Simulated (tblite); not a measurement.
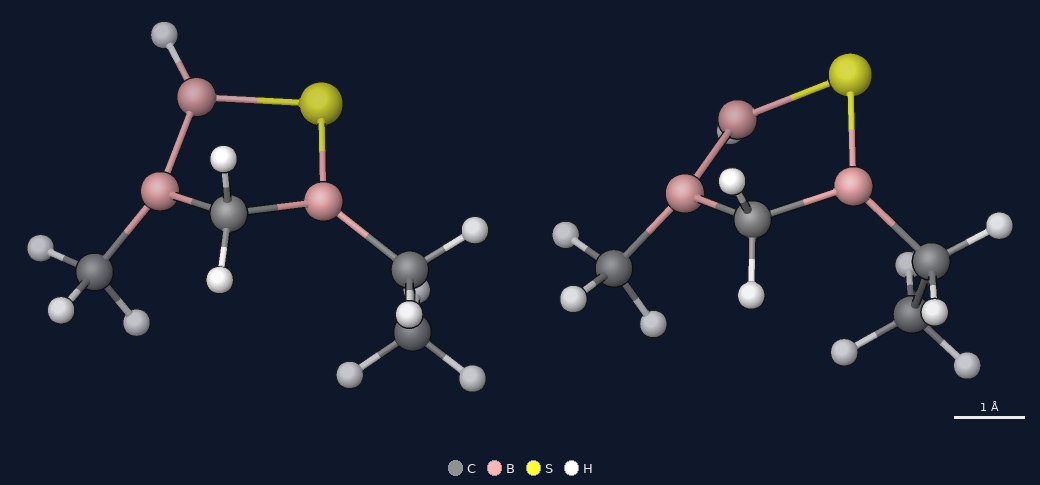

Two geometries of C₄H₁₁B₃S, drawn at one scale. One is the start of a relaxation, the other its converged end. The picture is a ball-and-stick view, seen from a free direction.

The calculation used GFN2-xTB geometry optimisation, gas phase (tblite 0.8.0). 

Which of the two is the end point?

The left one is the relaxed one. Over 72 geometry steps the energy falls by 93.1 kJ/mol. An H atom moves most after the best rigid fit: 1.68 Å. Largest moves by element: H 1.68 Å, S 0.68 Å, B 0.47 Å, C 0.39 Å. Near-neighbour distances that change, for instance: B–S 1.886 → 1.793 Å, B–S 1.895 → 1.825 Å, C–H 1.124 → 1.092 Å, C–C 1.519 → 1.538 Å. Bond angles that change, for instance: B–B–H 118.6° → 138.2°, C–B–B 119.3° → 129.0°, B–C–B 105.7° → 97.7°. Among other motions, torsion angles change about B–S by about 30°, B–C by about 25°. Cost: 0.92 s on 1 thread of Arm Neoverse N1, with other jobs on the host.
